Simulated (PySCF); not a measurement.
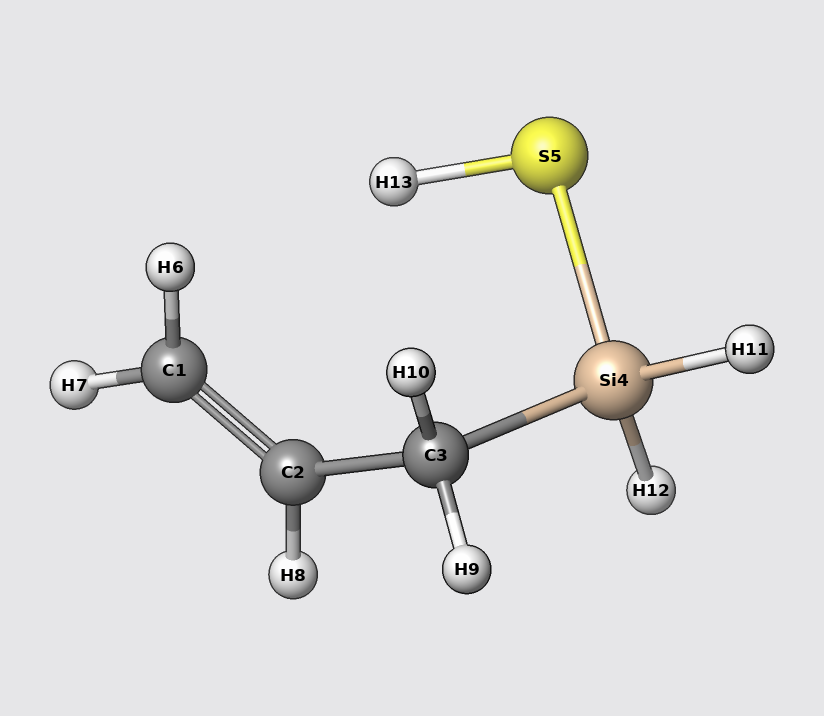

The atoms are numbered. Computed geometry: GFN2-xTB optimisation. No frequency run is at hand to confirm it as a minimum.

Give these bond angles: C1–C2–C3, C1–C2–H8, C2–C1–H6, C2–C1–H7, C2–C3–Si4, C2–C3–H10, C3–Si4–S5, C3–Si4–H11, Si4–C3–H9, Si4–C3–H10, S5–Si4–H11, S5–Si4–H12.

| angle | degrees |
| --- | --- |
| C1–C2–C3 | 124.4 |
| C1–C2–H8 | 120.1 |
| C2–C1–H6 | 121.7 |
| C2–C1–H7 | 122.1 |
| C2–C3–Si4 | 110.9 |
| C2–C3–H10 | 110.1 |
| C3–Si4–S5 | 107.8 |
| C3–Si4–H11 | 111.3 |
| Si4–C3–H9 | 108.4 |
| Si4–C3–H10 | 109.5 |
| S5–Si4–H11 | 106.0 |
| S5–Si4–H12 | 108.3 |

Cost: the TDDFT CAM-B3LYP/def2-SVPD run behind this (13 atoms in its input) took 37 s (wall time) on one thread of Intel Xeon at 2.7 GHz, with a peak memory of 0.76 GiB. The host was shared with other jobs.
